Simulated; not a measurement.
CH3AlClF···H2O

Input file:

```
crystal:
  periodic: [false, false, false]
  atoms:
    - { symbol: Al, position_ang: [-0.4866, 0.4508, -0.0174] }
    - { symbol: O, position_ang: [1.6239, 1.0009, -0.018] }
    - { symbol: C, position_ang: [-0.8045, -1.3609, -0.7164] }
    - { symbol: F, position_ang: [-1.2114, 1.9101, -0.2752] }
    - { symbol: H, position_ang: [1.3341, 0.8469, 1.209] }
    - { symbol: Cl, position_ang: [0.2102, 0.4333, 2.4905] }
    - { symbol: H, position_ang: [1.8786, 1.9167, -0.1311] }
    - { symbol: H, position_ang: [-0.4984, -1.4592, -1.7581] }
    - { symbol: H, position_ang: [-0.2006, -2.0571, -0.1329] }
    - { symbol: H, position_ang: [-1.8455, -1.6817, -0.6505] }
basis:
  gaussian: { orbitals: def2-SVP }
hamiltonian:
  xc: revpbe
  dispersion: d4
relax:
  f_tol: 0.15
  max_steps: 25
  restrain:
    - { distance: [0, 5], at: 2.23, k: 30.0 }
    - { distance: [4, 1], at: 0.97, k: 30.0 }
    - { distance: [0, 1], at: 3.17, k: 30.0 }
    - { distance: [4, 5], at: 2.63, k: 30.0 }
output:
  orbitals: {}
```

Command:

```sh
dft run input.yaml --threads 2 --pin off --max-ram 3072MiB --backend cpu --events-out ev --progress --plain --runs-dir out
```

The fields are those of the run's last geometry, not of the input's.

Not at a stationary point (largest force 1.2 eV/Å).

Theory: RKS revPBE-D4/def2-SVP.

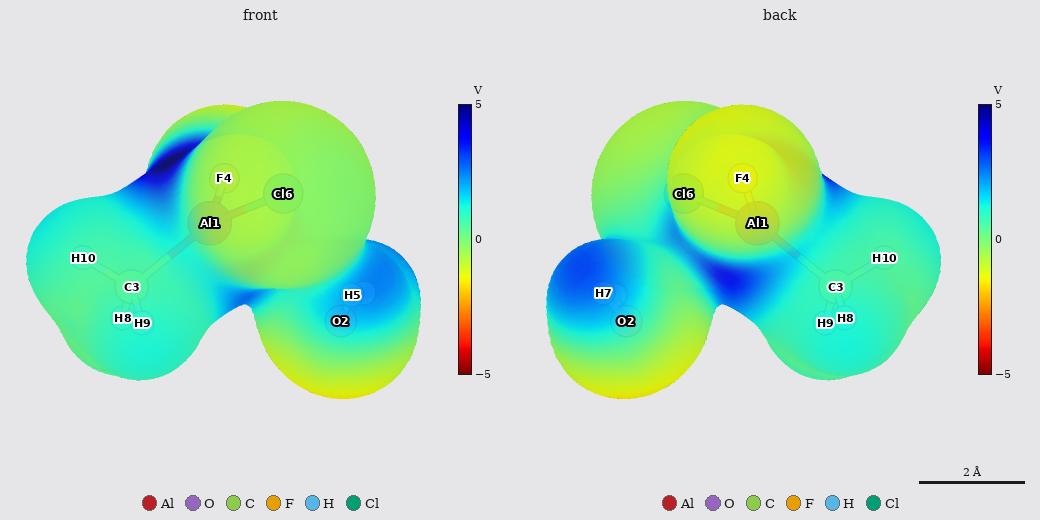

Figure 1. The electrostatic potential painted on the density surface at 0.004 e/bohr³, seen from the front and from behind; red is negative and blue positive.

Q: Where is the surface potential most negative and most positive?

A: The most negative region (about −1.5 V, or −35 kcal/mol for a unit charge) lies over O2, the most positive (about +4.7 V, or +108 kcal/mol for a unit charge) over Al1. O2 is a likely acceptor of a hydrogen bond.

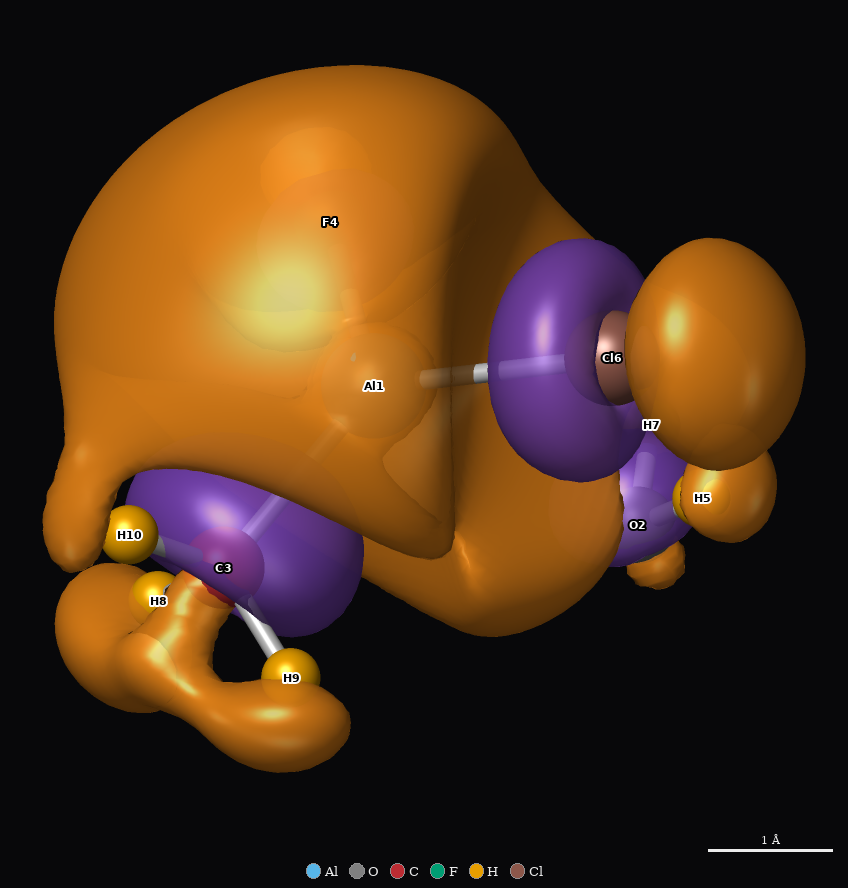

Figure 2. The LUMO at ±0.06 Å⁻³ᐟ² (orange and purple are the two phases), seen at a tilt.

Q: Describe this orbital and give its energy.

A: It lies mainly on Al1 (about 50 %), Cl6 (about 15 %), C3 (about 15 %) and F4 (about 10 %). Its energy is −1.07 eV.

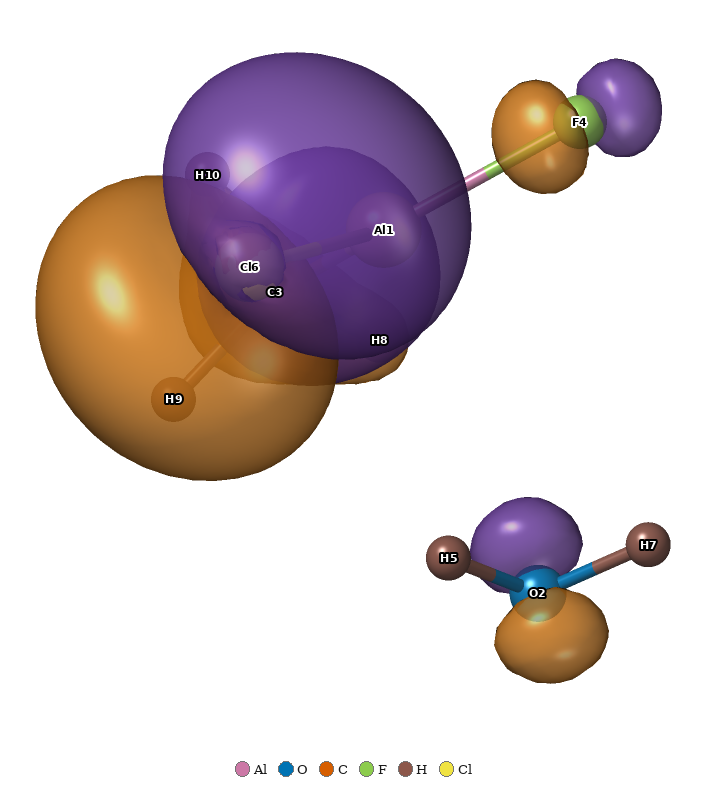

Figure 3. The HOMO−1 at ±0.1 Å⁻³ᐟ² (orange and purple are the two phases), seen at an oblique angle.

Q: Describe this orbital and give its energy.

A: It lies mainly on Cl6 (about 75 %) and C3 (about 10 %); largely a lone pair of Cl6. Its energy is −7.36 eV.

Cost: the revPBE-D4/def2-SVP relaxation behind this (10 atoms in its input) needed 15 s of wall time on 2 threads of Intel Xeon Platinum 8488C (Sapphire Rapids), with a peak memory of 0.2 GiB. The host was shared with other jobs. The program was a development build.
